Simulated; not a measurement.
**Molecular dynamics of BH2F (part 1 of 5)**

The run: molecular dynamics of BH2F. Method and program: RHF/def2-TZVP.

It belongs to a series of runs on one base structure; here: dynamics from the highest image of the converged band.

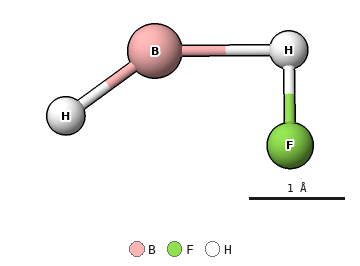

Fig. 1: The input geometry (ball-and-stick view, seen at a tilt).

**Input file**
```yaml
crystal:
  periodic: [false, false, false]
  atoms:
    - { symbol: B, position_ang: [0.145976, 9.4e-05, -0.454806] }
    - { symbol: F, position_ang: [0.782004, 3.5e-05, 1.213717] }
    - { symbol: H, position_ang: [1.341105, -7.9e-05, 0.292917] }
    - { symbol: H, position_ang: [-1.032784, -5.0e-05, -0.338127] }
basis:
  gaussian: { orbitals: def2-TZVP }
hamiltonian:
  xc: hf
md:
  timestep: 0.5
  n_steps: 200
  ensemble: nve
  temperature: 100.0
  initial_velocities: maxwell_boltzmann
  seed: 7231
```

Machine: 1 thread of Arm Neoverse V1, 24 GiB of memory available, shared host.

Launch command:
```bash
dft run input.yaml --threads 1 --pin off --max-ram 2048MiB --backend cpu --events-out ev --progress --plain --runs-dir out
```

**Output**
```
Engine: dft, aarch64-unknown-linux-gnu
Functional definition: HF
  exchange = exact_x
  correlation = 0
510 factors; their error is unknown
mean field evaluation 1: about -3404.3607 eV, gradient 2.6e1 eV
mean field evaluation 2: about -3405.2661 eV, gradient 2.2e1 eV
mean field evaluation 4: about -3405.9676 eV, gradient 6.5e-1 eV
mean field evaluation 8: about -3406.0308 eV, gradient 3.5e-1 eV
mean field -3406.03110523 eV, -125.1693344264 hartree, gradient 8.2e-6 eV, S^2 0.000000; 0 other end points of the search recorded, 0 dependent functions left out
the calculation of the forces begins
reference -3406.03110523 eV, -125.1693344264 hartree; 8, 8 occupied and 66, 66 virtual orbitals, 510 factors
md step     0: t =     0.00 fs  T =   100.0 K  F+E_penalty+E_count = -3406.03110523 eV  E_kin = 0.025852 eV  conserved = -3406.00525323 eV  (36 SCF iters)
these checks for a lower state are left out or cut short: starts, cluster_reference, orbital_swaps, neighbouring_geometries, increment
510 factors; their error is unknown
mean field evaluation 16: about -3405.9726 eV, gradient 3.1e-4 eV
mean field -3406.03074015 eV, -125.1693210101 hartree, gradient 1.5e-5 eV, S^2 0.000000; 0 other end points of the search recorded, 0 dependent functions left out
the calculation of the forces begins
reference -3406.03074015 eV, -125.1693210101 hartree; 8, 8 occupied and 66, 66 virtual orbitals, 510 factors
md step     1: t =     0.50 fs  T =    98.6 K  F+E_penalty+E_count = -3406.03074015 eV  E_kin = 0.025492 eV  conserved = -3406.00524790 eV  (33 SCF iters)
[... from here on the SCF iterations and repeated set-up lines of each step are left out, up to the last step ...]
md step     2: t =     1.00 fs  T =    94.1 K  F+E_penalty+E_count = -3406.02956286 eV  E_kin = 0.024329 eV  conserved = -3406.00523367 eV  (33 SCF iters)
md step     3: t =     1.50 fs  T =    87.3 K  F+E_penalty+E_count = -3406.02779423 eV  E_kin = 0.022581 eV  conserved = -3406.00521350 eV  (33 SCF iters)
md step     4: t =     2.00 fs  T =    79.5 K  F+E_penalty+E_count = -3406.02575017 eV  E_kin = 0.020559 eV  conserved = -3406.00519123 eV  (33 SCF iters)
md step     5: t =     2.50 fs  T =    72.0 K  F+E_penalty+E_count = -3406.02378132 eV  E_kin = 0.018611 eV  conserved = -3406.00517074 eV  (33 SCF iters)
md step     6: t =     3.00 fs  T =    66.0 K  F+E_penalty+E_count = -3406.02221138 eV  E_kin = 0.017056 eV  conserved = -3406.00515526 eV  (33 SCF iters)
md step     7: t =     3.50 fs  T =    62.4 K  F+E_penalty+E_count = -3406.02128575 eV  E_kin = 0.016139 eV  conserved = -3406.00514683 eV  (33 SCF iters)
md step     8: t =     4.00 fs  T =    61.9 K  F+E_penalty+E_count = -3406.02113865 eV  E_kin = 0.015993 eV  conserved = -3406.00514608 eV  (33 SCF iters)
md step     9: t =     4.50 fs  T =    64.3 K  F+E_penalty+E_count = -3406.02178292 eV  E_kin = 0.016631 eV  conserved = -3406.00515222 eV  (34 SCF iters)
md step    10: t =     5.00 fs  T =    69.5 K  F+E_penalty+E_count = -3406.02312238 eV  E_kin = 0.017959 eV  conserved = -3406.00516332 eV  (34 SCF iters)
md step    11: t =     5.50 fs  T =    76.6 K  F+E_penalty+E_count = -3406.02498297 eV  E_kin = 0.019806 eV  conserved = -3406.00517668 eV  (35 SCF iters)
md step    12: t =     6.00 fs  T =    85.0 K  F+E_penalty+E_count = -3406.02715651 eV  E_kin = 0.021967 eV  conserved = -3406.00518928 eV  (34 SCF iters)
md step    13: t =     6.50 fs  T =    93.8 K  F+E_penalty+E_count = -3406.02945006 eV  E_kin = 0.024252 eV  conserved = -3406.00519824 eV  (33 SCF iters)
md step    14: t =     7.00 fs  T =   102.6 K  F+E_penalty+E_count = -3406.03173319 eV  E_kin = 0.026532 eV  conserved = -3406.00520126 eV  (33 SCF iters)
md step    15: t =     7.50 fs  T =   111.3 K  F+E_penalty+E_count = -3406.03397615 eV  E_kin = 0.028779 eV  conserved = -3406.00519701 eV  (33 SCF iters)
md step    16: t =     8.00 fs  T =   120.3 K  F+E_penalty+E_count = -3406.03627302 eV  E_kin = 0.031088 eV  conserved = -3406.00518539 eV  (33 SCF iters)
md step    17: t =     8.50 fs  T =   130.3 K  F+E_penalty+E_count = -3406.03884587 eV  E_kin = 0.033678 eV  conserved = -3406.00516754 eV  (32 SCF iters)
md step    18: t =     9.00 fs  T =   142.7 K  F+E_penalty+E_count = -3406.04202898 eV  E_kin = 0.036883 eV  conserved = -3406.00514564 eV  (33 SCF iters)
md step    19: t =     9.50 fs  T =   159.0 K  F+E_penalty+E_count = -3406.04623610 eV  E_kin = 0.041114 eV  conserved = -3406.00512252 eV  (33 SCF iters)
md step    20: t =    10.00 fs  T =   181.1 K  F+E_penalty+E_count = -3406.05191705 eV  E_kin = 0.046816 eV  conserved = -3406.00510093 eV  (33 SCF iters)
md step    21: t =    10.50 fs  T =   210.5 K  F+E_penalty+E_count = -3406.05951278 eV  E_kin = 0.054430 eV  conserved = -3406.00508304 eV  (60 SCF iters)
md step    22: t =    11.00 fs  T =   248.9 K  F+E_penalty+E_count = -3406.06941655 eV  E_kin = 0.064346 eV  conserved = -3406.00507011 eV  (33 SCF iters)
md step    23: t =    11.50 fs  T =   297.4 K  F+E_penalty+E_count = -3406.08194527 eV  E_kin = 0.076882 eV  conserved = -3406.00506299 eV  (33 SCF iters)
md step    24: t =    12.00 fs  T =   356.9 K  F+E_penalty+E_count = -3406.09731633 eV  E_kin = 0.092254 eV  conserved = -3406.00506250 eV  (33 SCF iters)
md step    25: t =    12.50 fs  T =   427.6 K  F+E_penalty+E_count = -3406.11562213 eV  E_kin = 0.110552 eV  conserved = -3406.00507039 eV  (31 SCF iters)
md step    26: t =    13.00 fs  T =   509.5 K  F+E_penalty+E_count = -3406.13679425 eV  E_kin = 0.131705 eV  conserved = -3406.00508913 eV  (31 SCF iters)
md step    27: t =    13.50 fs  T =   601.3 K  F+E_penalty+E_count = -3406.16056306 eV  E_kin = 0.155443 eV  conserved = -3406.00512048 eV  (32 SCF iters)
md step    28: t =    14.00 fs  T =   701.2 K  F+E_penalty+E_count = -3406.18643609 eV  E_kin = 0.181273 eV  conserved = -3406.00516321 eV  (32 SCF iters)
md step    29: t =    14.50 fs  T =   806.6 K  F+E_penalty+E_count = -3406.21372867 eV  E_kin = 0.208517 eV  conserved = -3406.00521154 eV  (30 SCF iters)
md step    30: t =    15.00 fs  T =   914.5 K  F+E_penalty+E_count = -3406.24166735 eV  E_kin = 0.236411 eV  conserved = -3406.00525592 eV  (30 SCF iters)
md step    31: t =    15.50 fs  T =  1022.2 K  F+E_penalty+E_count = -3406.26954937 eV  E_kin = 0.264263 eV  conserved = -3406.00528651 eV  (29 SCF iters)
md step    32: t =    16.00 fs  T =  1128.0 K  F+E_penalty+E_count = -3406.29690134 eV  E_kin = 0.291603 eV  conserved = -3406.00529790 eV  (29 SCF iters)
md step    33: t =    16.50 fs  T =  1231.1 K  F+E_penalty+E_count = -3406.32356423 eV  E_kin = 0.318272 eV  conserved = -3406.00529231 eV  (29 SCF iters)
md step    34: t =    17.00 fs  T =  1332.1 K  F+E_penalty+E_count = -3406.34965598 eV  E_kin = 0.344377 eV  conserved = -3406.00527928 eV  (31 SCF iters)
md step    35: t =    17.50 fs  T =  1431.8 K  F+E_penalty+E_count = -3406.37541665 eV  E_kin = 0.370145 eV  conserved = -3406.00527180 eV  (31 SCF iters)
md step    36: t =    18.00 fs  T =  1530.7 K  F+E_penalty+E_count = -3406.40099850 eV  E_kin = 0.395718 eV  conserved = -3406.00528006 eV  (31 SCF iters)
md step    37: t =    18.50 fs  T =  1628.5 K  F+E_penalty+E_count = -3406.42629854 eV  E_kin = 0.420993 eV  conserved = -3406.00530544 eV  (30 SCF iters)
md step    38: t =    19.00 fs  T =  1723.6 K  F+E_penalty+E_count = -3406.45092598 eV  E_kin = 0.445588 eV  conserved = -3406.00533834 eV  (29 SCF iters)
md step    39: t =    19.50 fs  T =  1814.1 K  F+E_penalty+E_count = -3406.47434171 eV  E_kin = 0.468980 eV  conserved = -3406.00536176 eV  (29 SCF iters)
md step    40: t =    20.00 fs  T =  1898.3 K  F+E_penalty+E_count = -3406.49611375 eV  E_kin = 0.490753 eV  conserved = -3406.00536121 eV  (30 SCF iters)
md step    41: t =    20.50 fs  T =  1975.9 K  F+E_penalty+E_count = -3406.51613931 eV  E_kin = 0.510803 eV  conserved = -3406.00533616 eV  (29 SCF iters)
md step    42: t =    21.00 fs  T =  2047.7 K  F+E_penalty+E_count = -3406.53466537 eV  E_kin = 0.529361 eV  conserved = -3406.00530441 eV  (30 SCF iters)
md step    43: t =    21.50 fs  T =  2115.0 K  F+E_penalty+E_count = -3406.55205239 eV  E_kin = 0.546761 eV  conserved = -3406.00529112 eV  (30 SCF iters)
md step    44: t =    22.00 fs  T =  2178.3 K  F+E_penalty+E_count = -3406.56843206 eV  E_kin = 0.563122 eV  conserved = -3406.00530994 eV  (30 SCF iters)
md step    45: t =    22.50 fs  T =  2236.5 K  F+E_penalty+E_count = -3406.58352980 eV  E_kin = 0.578179 eV  conserved = -3406.00535096 eV  (30 SCF iters)
md step    46: t =    23.00 fs  T =  2287.8 K  F+E_penalty+E_count = -3406.59681995 eV  E_kin = 0.591433 eV  conserved = -3406.00538713 eV  (29 SCF iters)
md step    47: t =    23.50 fs  T =  2330.7 K  F+E_penalty+E_count = -3406.60791543 eV  E_kin = 0.602521 eV  conserved = -3406.00539412 eV  (30 SCF iters)
md step    48: t =    24.00 fs  T =  2365.5 K  F+E_penalty+E_count = -3406.61690477 eV  E_kin = 0.611539 eV  conserved = -3406.00536609 eV  (30 SCF iters)
md step    49: t =    24.50 fs  T =  2394.7 K  F+E_penalty+E_count = -3406.62440256 eV  E_kin = 0.619084 eV  conserved = -3406.00531809 eV  (30 SCF iters)
md step    50: t =    25.00 fs  T =  2421.5 K  F+E_penalty+E_count = -3406.63128767 eV  E_kin = 0.626013 eV  conserved = -3406.00527490 eV  (30 SCF iters)
md step    51: t =    25.50 fs  T =  2448.7 K  F+E_penalty+E_count = -3406.63829609 eV  E_kin = 0.633039 eV  conserved = -3406.00525675 eV  (30 SCF iters)
md step    52: t =    26.00 fs  T =  2477.3 K  F+E_penalty+E_count = -3406.64569092 eV  E_kin = 0.640422 eV  conserved = -3406.00526919 eV  (29 SCF iters)
md step    53: t =    26.50 fs  T =  2506.1 K  F+E_penalty+E_count = -3406.65317288 eV  E_kin = 0.647873 eV  conserved = -3406.00530023 eV  (29 SCF iters)
md step    54: t =    27.00 fs  T =  2532.7 K  F+E_penalty+E_count = -3406.66007518 eV  E_kin = 0.654749 eV  conserved = -3406.00532620 eV  (30 SCF iters)
md step    55: t =    27.50 fs  T =  2554.6 K  F+E_penalty+E_count = -3406.66575050 eV  E_kin = 0.660426 eV  conserved = -3406.00532442 eV  (29 SCF iters)
md step    56: t =    28.00 fs  T =  2571.0 K  F+E_penalty+E_count = -3406.66994678 eV  E_kin = 0.664658 eV  conserved = -3406.00528895 eV  (30 SCF iters)
md step    57: t =    28.50 fs  T =  2582.8 K  F+E_penalty+E_count = -3406.67293831 eV  E_kin = 0.667702 eV  conserved = -3406.00523678 eV  (30 SCF iters)
md step    58: t =    29.00 fs  T =  2592.1 K  F+E_penalty+E_count = -3406.67530649 eV  E_kin = 0.670107 eV  conserved = -3406.00519933 eV  (30 SCF iters)
md step    59: t =    29.50 fs  T =  2600.6 K  F+E_penalty+E_count = -3406.67750458 eV  E_kin = 0.672305 eV  conserved = -3406.00519953 eV  (30 SCF iters)
md step    60: t =    30.00 fs  T =  2608.3 K  F+E_penalty+E_count = -3406.67953498 eV  E_kin = 0.674301 eV  conserved = -3406.00523361 eV  (30 SCF iters)
md step    61: t =    30.50 fs  T =  2613.8 K  F+E_penalty+E_count = -3406.68100101 eV  E_kin = 0.675727 eV  conserved = -3406.00527379 eV  (54 SCF iters)
md step    62: t =    31.00 fs  T =  2615.7 K  F+E_penalty+E_count = -3406.68149462 eV  E_kin = 0.676205 eV  conserved = -3406.00528978 eV  (30 SCF iters)
md step    63: t =    31.50 fs  T =  2613.9 K  F+E_penalty+E_count = -3406.68101275 eV  E_kin = 0.675743 eV  conserved = -3406.00526977 eV  (30 SCF iters)
md step    64: t =    32.00 fs  T =  2610.5 K  F+E_penalty+E_count = -3406.68009634 eV  E_kin = 0.674870 eV  conserved = -3406.00522597 eV  (30 SCF iters)
md step    65: t =    32.50 fs  T =  2608.8 K  F+E_penalty+E_count = -3406.67961084 eV  E_kin = 0.674427 eV  conserved = -3406.00518389 eV  (31 SCF iters)
md step    66: t =    33.00 fs  T =  2611.6 K  F+E_penalty+E_count = -3406.68032447 eV  E_kin = 0.675157 eV  conserved = -3406.00516708 eV  (29 SCF iters)
md step    67: t =    33.50 fs  T =  2620.1 K  F+E_penalty+E_count = -3406.68252916 eV  E_kin = 0.677345 eV  conserved = -3406.00518423 eV  (30 SCF iters)
md step    68: t =    34.00 fs  T =  2633.0 K  F+E_penalty+E_count = -3406.68590222 eV  E_kin = 0.680677 eV  conserved = -3406.00522492 eV  (30 SCF iters)
md step    69: t =    34.50 fs  T =  2647.4 K  F+E_penalty+E_count = -3406.68967662 eV  E_kin = 0.684412 eV  conserved = -3406.00526450 eV  (30 SCF iters)
md step    70: t =    35.00 fs  T =  2660.4 K  F+E_penalty+E_count = -3406.69304033 eV  E_kin = 0.687763 eV  conserved = -3406.00527772 eV  (30 SCF iters)
md step    71: t =    35.50 fs  T =  2670.2 K  F+E_penalty+E_count = -3406.69555462 eV  E_kin = 0.690300 eV  conserved = -3406.00525436 eV  (30 SCF iters)
md step    72: t =    36.00 fs  T =  2677.3 K  F+E_penalty+E_count = -3406.69734076 eV  E_kin = 0.692132 eV  conserved = -3406.00520915 eV  (30 SCF iters)
md step    73: t =    36.50 fs  T =  2683.4 K  F+E_penalty+E_count = -3406.69889223 eV  E_kin = 0.693718 eV  conserved = -3406.00517400 eV  (30 SCF iters)
md step    74: t =    37.00 fs  T =  2690.1 K  F+E_penalty+E_count = -3406.70062755 eV  E_kin = 0.695453 eV  conserved = -3406.00517492 eV  (30 SCF iters)
md step    75: t =    37.50 fs  T =  2697.3 K  F+E_penalty+E_count = -3406.70252106 eV  E_kin = 0.697310 eV  conserved = -3406.00521116 eV  (30 SCF iters)
md step    76: t =    38.00 fs  T =  2703.3 K  F+E_penalty+E_count = -3406.70411263 eV  E_kin = 0.698857 eV  conserved = -3406.00525554 eV  (30 SCF iters)
md step    77: t =    38.50 fs  T =  2706.2 K  F+E_penalty+E_count = -3406.70489089 eV  E_kin = 0.699615 eV  conserved = -3406.00527614 eV  (30 SCF iters)
md step    78: t =    39.00 fs  T =  2705.7 K  F+E_penalty+E_count = -3406.70474052 eV  E_kin = 0.699481 eV  conserved = -3406.00525913 eV  (30 SCF iters)
md step    79: t =    39.50 fs  T =  2703.5 K  F+E_penalty+E_count = -3406.70411790 eV  E_kin = 0.698902 eV  conserved = -3406.00521592 eV  (30 SCF iters)
md step    80: t =    40.00 fs  T =  2702.6 K  F+E_penalty+E_count = -3406.70384815 eV  E_kin = 0.698675 eV  conserved = -3406.00517327 eV  (30 SCF iters)
md step    81: t =    40.50 fs  T =  2705.9 K  F+E_penalty+E_count = -3406.70469264 eV  E_kin = 0.699537 eV  conserved = -3406.00515596 eV  (31 SCF iters)
md step    82: t =    41.00 fs  T =  2714.6 K  F+E_penalty+E_count = -3406.70694837 eV  E_kin = 0.701774 eV  conserved = -3406.00517403 eV  (30 SCF iters)
md step    83: t =    41.50 fs  T =  2727.3 K  F+E_penalty+E_count = -3406.71028958 eV  E_kin = 0.705072 eV  conserved = -3406.00521719 eV  (30 SCF iters)
md step    84: t =    42.00 fs  T =  2741.3 K  F+E_penalty+E_count = -3406.71393292 eV  E_kin = 0.708673 eV  conserved = -3406.00526037 eV  (30 SCF iters)
md step    85: t =    42.50 fs  T =  2753.2 K  F+E_penalty+E_count = -3406.71704511 eV  E_kin = 0.711769 eV  conserved = -3406.00527649 eV  (30 SCF iters)
md step    86: t =    43.00 fs  T =  2761.6 K  F+E_penalty+E_count = -3406.71918048 eV  E_kin = 0.713926 eV  conserved = -3406.00525414 eV  (30 SCF iters)
md step    87: t =    43.50 fs  T =  2766.8 K  F+E_penalty+E_count = -3406.72048183 eV  E_kin = 0.715274 eV  conserved = -3406.00520770 eV  (30 SCF iters)
md step    88: t =    44.00 fs  T =  2770.9 K  F+E_penalty+E_count = -3406.72149260 eV  E_kin = 0.716323 eV  conserved = -3406.00516991 eV  (30 SCF iters)
md step    89: t =    44.50 fs  T =  2775.5 K  F+E_penalty+E_count = -3406.72269234 eV  E_kin = 0.717524 eV  conserved = -3406.00516829 eV  (30 SCF iters)
md step    90: t =    45.00 fs  T =  2780.8 K  F+E_penalty+E_count = -3406.72410285 eV  E_kin = 0.718900 eV  conserved = -3406.00520312 eV  (31 SCF iters)
md step    91: t =    45.50 fs  T =  2785.2 K  F+E_penalty+E_count = -3406.72528241 eV  E_kin = 0.720035 eV  conserved = -3406.00524744 eV  (31 SCF iters)
md step    92: t =    46.00 fs  T =  2786.8 K  F+E_penalty+E_count = -3406.72570956 eV  E_kin = 0.720441 eV  conserved = -3406.00526883 eV  (31 SCF iters)
md step    93: t =    46.50 fs  T =  2785.0 K  F+E_penalty+E_count = -3406.72524176 eV  E_kin = 0.719989 eV  conserved = -3406.00525301 eV  (31 SCF iters)
md step    94: t =    47.00 fs  T =  2781.6 K  F+E_penalty+E_count = -3406.72430216 eV  E_kin = 0.719091 eV  conserved = -3406.00521129 eV  (30 SCF iters)
md step    95: t =    47.50 fs  T =  2779.3 K  F+E_penalty+E_count = -3406.72368182 eV  E_kin = 0.718511 eV  conserved = -3406.00517050 eV  (30 SCF iters)
md step    96: t =    48.00 fs  T =  2781.0 K  F+E_penalty+E_count = -3406.72410847 eV  E_kin = 0.718953 eV  conserved = -3406.00515530 eV  (30 SCF iters)
md step    97: t =    48.50 fs  T =  2787.7 K  F+E_penalty+E_count = -3406.72584819 eV  E_kin = 0.720673 eV  conserved = -3406.00517533 eV  (55 SCF iters)
md step    98: t =    49.00 fs  T =  2798.0 K  F+E_penalty+E_count = -3406.72855227 eV  E_kin = 0.723332 eV  conserved = -3406.00521978 eV  (30 SCF iters)
md step    99: t =    49.50 fs  T =  2808.9 K  F+E_penalty+E_count = -3406.73143009 eV  E_kin = 0.726167 eV  conserved = -3406.00526309 eV  (30 SCF iters)
md step   100: t =    50.00 fs  T =  2817.5 K  F+E_penalty+E_count = -3406.73366263 eV  E_kin = 0.728385 eV  conserved = -3406.00527806 eV  (30 SCF iters)
md step   101: t =    50.50 fs  T =  2822.2 K  F+E_penalty+E_count = -3406.73483975 eV  E_kin = 0.729586 eV  conserved = -3406.00525372 eV  (30 SCF iters)
md step   102: t =    51.00 fs  T =  2823.6 K  F+E_penalty+E_count = -3406.73515228 eV  E_kin = 0.729947 eV  conserved = -3406.00520524 eV  (30 SCF iters)
md step   103: t =    51.50 fs  T =  2823.9 K  F+E_penalty+E_count = -3406.73518964 eV  E_kin = 0.730024 eV  conserved = -3406.00516613 eV  (30 SCF iters)
md step   104: t =    52.00 fs  T =  2824.9 K  F+E_penalty+E_count = -3406.73546238 eV  E_kin = 0.730298 eV  conserved = -3406.00516408 eV  (30 SCF iters)
md step   105: t =    52.50 fs  T =  2826.9 K  F+E_penalty+E_count = -3406.73600417 eV  E_kin = 0.730805 eV  conserved = -3406.00519908 eV  (30 SCF iters)
md step   106: t =    53.00 fs  T =  2828.1 K  F+E_penalty+E_count = -3406.73637086 eV  E_kin = 0.731127 eV  conserved = -3406.00524378 eV  (30 SCF iters)
md step   107: t =    53.50 fs  T =  2826.7 K  F+E_penalty+E_count = -3406.73603123 eV  E_kin = 0.730766 eV  conserved = -3406.00526571 eV  (30 SCF iters)
md step   108: t =    54.00 fs  T =  2822.1 K  F+E_penalty+E_count = -3406.73482830 eV  E_kin = 0.729577 eV  conserved = -3406.00525086 eV  (30 SCF iters)
md step   109: t =    54.50 fs  T =  2815.8 K  F+E_penalty+E_count = -3406.73316386 eV  E_kin = 0.727953 eV  conserved = -3406.00521077 eV  (30 SCF iters)
md step   110: t =    55.00 fs  T =  2810.7 K  F+E_penalty+E_count = -3406.73179890 eV  E_kin = 0.726627 eV  conserved = -3406.00517208 eV  (30 SCF iters)
md step   111: t =    55.50 fs  T =  2809.3 K  F+E_penalty+E_count = -3406.73142564 eV  E_kin = 0.726267 eV  conserved = -3406.00515886 eV  (30 SCF iters)
md step   112: t =    56.00 fs  T =  2812.5 K  F+E_penalty+E_count = -3406.73227826 eV  E_kin = 0.727098 eV  conserved = -3406.00518002 eV  (30 SCF iters)
md step   113: t =    56.50 fs  T =  2819.0 K  F+E_penalty+E_count = -3406.73399173 eV  E_kin = 0.728768 eV  conserved = -3406.00522406 eV  (30 SCF iters)
md step   114: t =    57.00 fs  T =  2825.8 K  F+E_penalty+E_count = -3406.73578423 eV  E_kin = 0.730519 eV  conserved = -3406.00526529 eV  (30 SCF iters)
md step   115: t =    57.50 fs  T =  2829.9 K  F+E_penalty+E_count = -3406.73687299 eV  E_kin = 0.731596 eV  conserved = -3406.00527697 eV  (30 SCF iters)
md step   116: t =    58.00 fs  T =  2830.2 K  F+E_penalty+E_count = -3406.73690354 eV  E_kin = 0.731654 eV  conserved = -3406.00524921 eV  (30 SCF iters)
md step   117: t =    58.50 fs  T =  2827.3 K  F+E_penalty+E_count = -3406.73612460 eV  E_kin = 0.730926 eV  conserved = -3406.00519842 eV  (30 SCF iters)
md step   118: t =    59.00 fs  T =  2823.8 K  F+E_penalty+E_count = -3406.73516612 eV  E_kin = 0.730007 eV  conserved = -3406.00515882 eV  (30 SCF iters)
```

The run behind this (4 atoms in its input) took 49 s of wall time on one thread of Arm Neoverse V1. The machine was shared, so the time is rough. The program was a development build.
